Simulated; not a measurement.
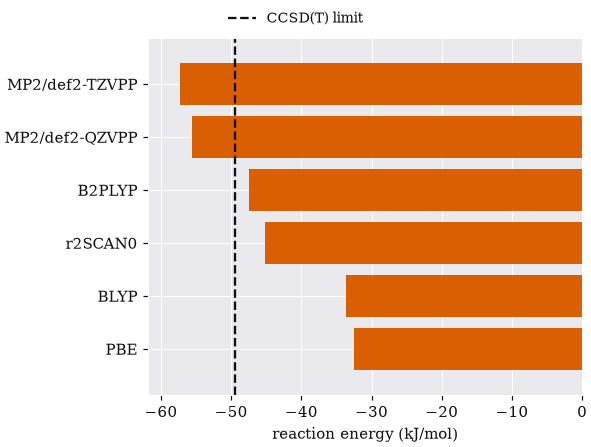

Electronic reaction energy of CH₄F₂Ge (F[CH](F)[GeH3]) + GeNH₄F ([NH2][GeH2][F]) → Ge₂NH₆F ([F][GeH2][NH][GeH3]) + CH₂F₂ (FCF) (SMILES in brackets) at several levels (functionals in def2-TZVPP unless a basis is named), isolated molecules at PBE0-D4 triple-zeta geometries, minima by their frequencies, no zero-point or thermal terms. The line is frozen-core CCSD(T) at the basis limit (MP2 extrapolated from triple and quadruple zeta, plus CCSD(T) less MP2 in a smaller set). B2PLYP holds a correlation term that converges slowly with the basis, so part of the distance to the limit is basis error. No dispersion term is added to B2PLYP. The distance of MP2/def2-TZVPP and MP2/def2-QZVPP to the limit includes basis error.

> What do zero-point energy and temperature add?

Zero-point change 3.3 kJ/mol; at 298.15 K and 1 bar the CCSD(T) limit plus thermal terms gives an enthalpy of reaction of −46.2 and a free energy of −45.8 kJ/mol (harmonic PBE0-D4 modes, ideal gas).

> Give the values.

```tsv
level	kJ/mol	less CCSD(T) limit
MP2/def2-TZVPP	−57.2	−7.8
MP2/def2-QZVPP	−55.6	−6.1
B2PLYP	−47.5	2.0
r2SCAN0	−45.2	4.3
BLYP	−33.7	15.8
PBE	−32.5	17.0
CCSD(T) limit	−49.5	0.0
```

Caveats: no scalar relativity up to krypton; outer-core shells are correlated without core-valence functions, which makes the correlated values less sure; one conformer of each flexible molecule.
